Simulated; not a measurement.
# 1T-PtS₂ bilayer: how its atoms lie

1T-PtS₂ bilayer; a = 3.560 Å in the plane. This is the relaxed structure, by PBE with D3(BJ) dispersion.

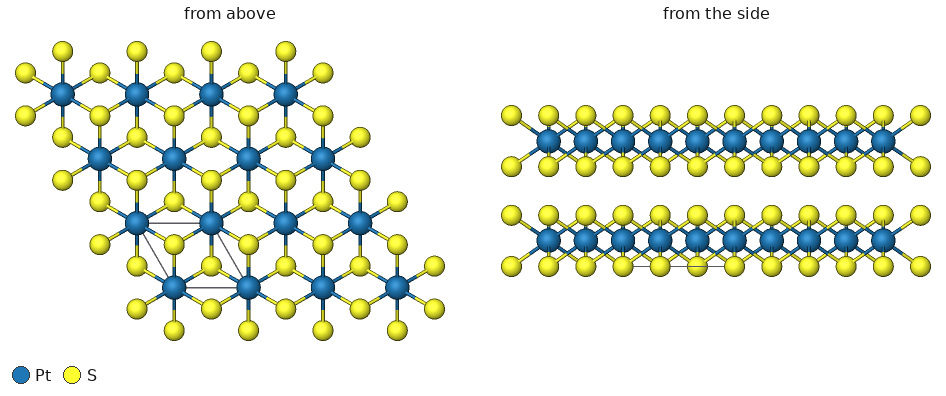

Two layers lie on one another. The gap between them, from the highest nuclei of one to the lowest of the next, measures 2.33 Å, and no bonds cross it. The closest atoms on its two sides are 3.10 Å apart. Each Pt has six S neighbours, 2.39–2.40 Å away, at the corners of a distorted octahedron. Seen from above, the upper and lower neighbours of Pt show at different places, turned by about 60°, which tells the octahedron from a prism.

The run (cell relaxation, PBE-D3(BJ), PtS2, 6 atoms, k-mesh 12×12×1, cutoff 420 eV) took 39 s on 4 threads of Intel Xeon Platinum 8488C (Sapphire Rapids), shared host.
